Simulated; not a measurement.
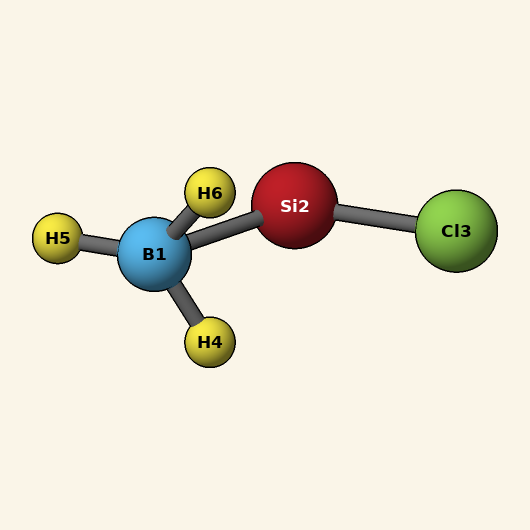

The questions are on Mulliken charges. Charge +1, singlet. Computed geometry: PBE0-D4/def2-TZVP optimisation. No frequency run is at hand to confirm it as a minimum. Method: RKS PBE0-D4/def2-TZVP.

Give the Mulliken charges atom by atom.

```csv
atom,value (e)
B1,−0.09
Si2,0.56
Cl3,0.09
H4,0.15
H5,0.14
H6,0.15
```

Mulliken values depend strongly on the basis set and can even reverse the polarity of a bond.

Timing: a run of the PBE0-D4/def2-TZVP calculation behind this (6 atoms in its input) needed 27 s (wall time) on 2 threads of AMD EPYC 7R43. The host was shared with other jobs. The program was a development build.
